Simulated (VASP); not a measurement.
# Electron bands of 1T-PtSe₂ monolayer under strain

1T-PtSe₂ monolayer, with a = 3.703 Å in the plane. Computed with PBE and spin–orbit coupling in VASP (a plane-wave cutoff of 350 eV and 9 × 9 × 1 k-points). Changes of the cell edges count from the unstrained cell. Each panel has its zero at its own valence-band top.

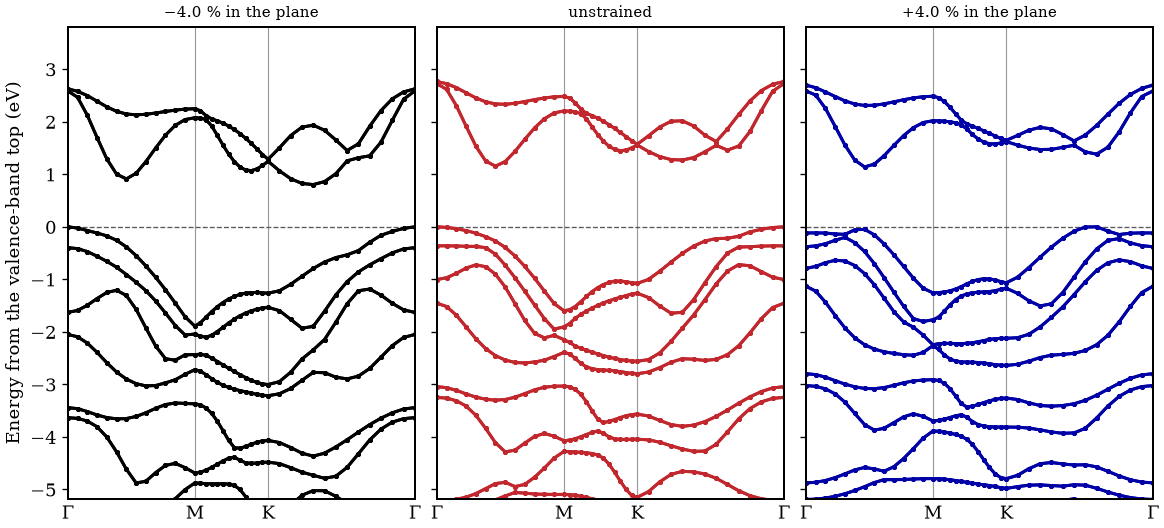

| cell | gap on the path (eV) | smallest vertical gap (eV) | valence top | conduction bottom |
| --- | --- | --- | --- | --- |
| −4.0 % in the plane | 0.80 | 1.26 | Γ | between K and Γ (about 31 % of the way from K) |
| unstrained | 1.15 | 1.42 | Γ | between Γ and M (about 46 % of the way from Γ) |
| +4.0 % in the plane | 1.14 | 1.19 | between Γ and K (about 38 % of the way from Γ) | between Γ and M (about 46 % of the way from Γ) |

The gap on this path is largest in the unstrained cell, 1.15 eV, and smallest at −4.0 % in the plane, 0.80 eV. Gaps from PBE tend to fall short of measured ones, often by a third or more.

Run times and hardware (VASP, SCF and bands, PBE+D3(BJ), spin-orbit, PtSe2, 3 atoms, k-mesh 9×9×1, cutoff 350 eV): 3 runs, 63 to 84 s each, on 4 MPI ranks of AMD EPYC 7R43 (Zen 3), shared host.
